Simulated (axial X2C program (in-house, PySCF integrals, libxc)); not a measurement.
AtSe⁺: relativistic diatomic calculation

- system: AtSe⁺, single determinant with Ω = 0.
- method: LDA, two-component X2C with atomic mean-field Coulomb and Gaunt terms, At dyall-cv3z, Se dyall-cv3z (cores contracted) (axial X2C program (in-house, PySCF integrals, libxc))

### The input
```
{"zs": [85, 34], "q": 1, "bas": ["dyall-cv3z", "dyall-cv3z"], "levels": ["PBE0", "HF", "LDA"], "cc": true, "r0": 2.63, "thr": -1.0, "nmax": 90, "npts": 10, "nst": 2, "ntry": 6}
```

The line is the task of a batch: nuclear charges, charge, bases, the levels to run, a first guess of the distance and further settings. This report covers LDA with spin-orbit coupling. The log is that of the reference distance 2.459 Å.

Hardware: 1 thread of Arm Neoverse V1, 24 GiB of memory available, shared host.

Launched within a batch (the task file carries these settings):
```bash
python <driver script> task.json out
```

### Output
```
two-component X2C + atomic mean field  LDA
basis functions 250  fitting functions 1408  grid points 5803
iter        total energy     max residual
   1     -25296.886443397     3.00e+00
   2     -25296.908756978     3.09e-02
   3     -25296.909311762     8.90e-02
   4     -25296.909465437     7.13e-02
   5     -25296.909486214     8.31e-03
   6     -25296.909489394     4.41e-03
   7     -25296.909489594     1.29e-03
   8     -25296.909489632     4.42e-04
   9     -25296.909489637     2.37e-04
  10     -25296.909489638     3.94e-05
  11     -25296.909489638     5.71e-05
  12     -25296.909489638     4.73e-06
converged
one-electron -35793.68930924  Coulomb 10391.36741005  exact exchange 0.00000000  xc functional -492.65007947  nuclear repulsion 621.92848294  atomic mean-field constant -23.86599392
```

### The points of the curve

```csv
R (Å),E (hartree),"dipole (D; origin at the first atom, positive when the second is positive)",highest filled (eV),lowest empty (eV)
2.139,−25296.862830,2.30,−11.86,−10.98
2.238,−25296.890426,2.50,−11.95,−11.11
2.312,−25296.901994,2.66,−12.01,−11.19
2.385,−25296.907859,2.82,−12.06,−11.27
2.459,−25296.909490,3.00,−12.10,−11.35
2.545,−25296.907511,3.21,−12.13,−11.42
2.631,−25296.902638,3.42,−12.15,−11.49
2.742,−25296.893690,3.70,−12.17,−11.56
2.877,−25296.880640,4.05,−12.18,−11.64
```

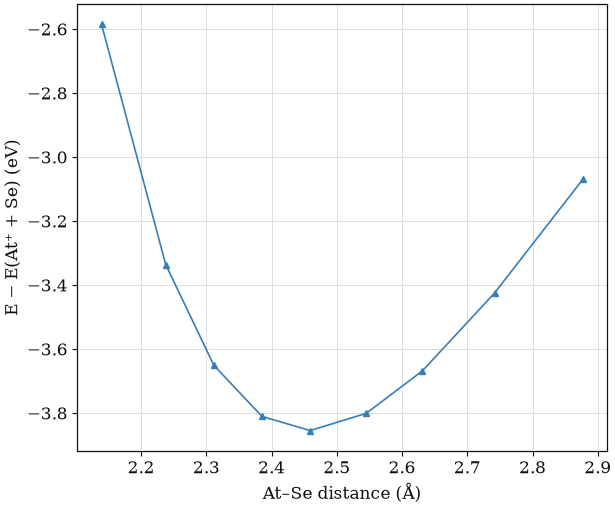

Fig. 1: Energy at 9 bond lengths, for one set of occupations held fixed; the line joins the points. A polynomial of degree 6 through 9 points gives rₑ = 2.457 Å, ωₑ = 271.1 cm⁻¹, ωₑxₑ = 0.57 cm⁻¹ and Bₑ = 0.04825 cm⁻¹. The minimum lies 3.85 eV below At⁺ + Se, each computed as one determinant at the same level.

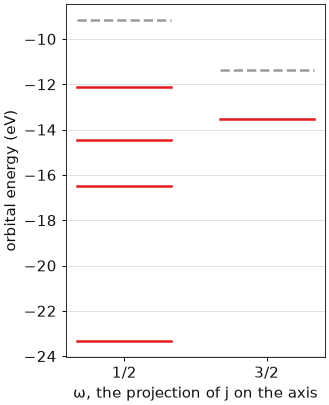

Fig. 2: Orbital energies near the frontier at 2.46 Å, filled (solid) and empty (dashed); the Kramers partners at −ω are degenerate and not drawn. The highest filled spinor (1/2; 82 % Se p, 14 % At p) lies at −12.10 eV, the lowest empty one (3/2; 56 % Se p, 41 % At p) at −11.35 eV.

### Results in brief

- outcome: converged
- bond length rₑ: 2.457 Å
- ωₑ: 271.1 cm⁻¹
- energy at the minimum: −25296.90949 hartree
- depth below the fragments: 3.85 eV
- wall time: 4.2 s
- peak memory: 0.88 GiB

### Notes

Limits: 9 of the 10 points asked for were kept.
